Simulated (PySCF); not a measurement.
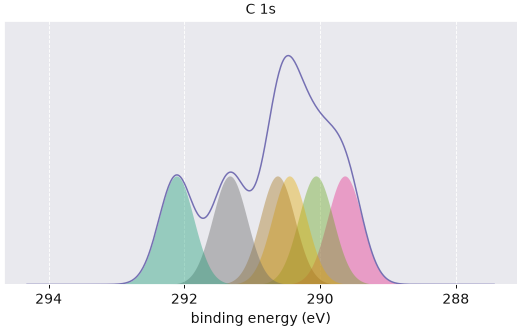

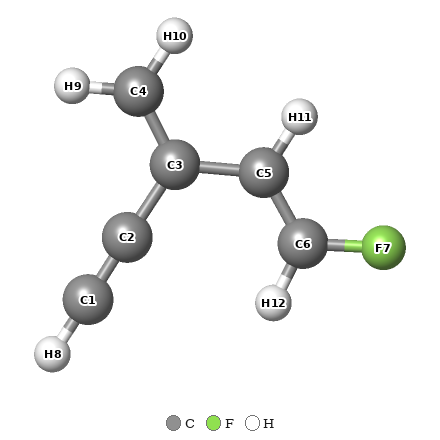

Simulated XPS of C₆H₅F, SMILES C#CC(=C)/C=C/F. Vertical core-electron binding energies by ΔSCF (PBE0, pcX-2 on the ionised atom, pcseg-1 elsewhere, spin-free X2C; PySCF 2.14.0, at a PBE0-D3(BJ)/def2-SVP geometry (no frequency check)), gas phase, against the vacuum level. One atom of each kind was ionised; within a panel, areas follow the number of like atoms, Gaussians of 0.6 eV full width. Only the regions named are shown. Lines closer than the width merge in the curve.

### Assign the components.

| level | atoms | binding energy (eV) |
| --- | --- | --- |
| C 1s | C6 | 292.1 |
| C 1s | C3 | 291.3 |
| C 1s | C2 | 290.6 |
| C 1s | C5 | 290.5 |
| C 1s | C1 | 290.1 |
| C 1s | C4 | 289.6 |

### How large is the chemical shift across the C 1s region?

2.5 eV, from C4 at 289.6 eV to C6 at 292.1 eV.

Note: one conformer of a flexible molecule.

Run time: the PySCF run behind this (12 atoms in its input) took 56 s (wall time) on one thread of Arm Neoverse V1, with a peak memory of 0.69 GiB. The host was shared with other jobs, which can slow a run.
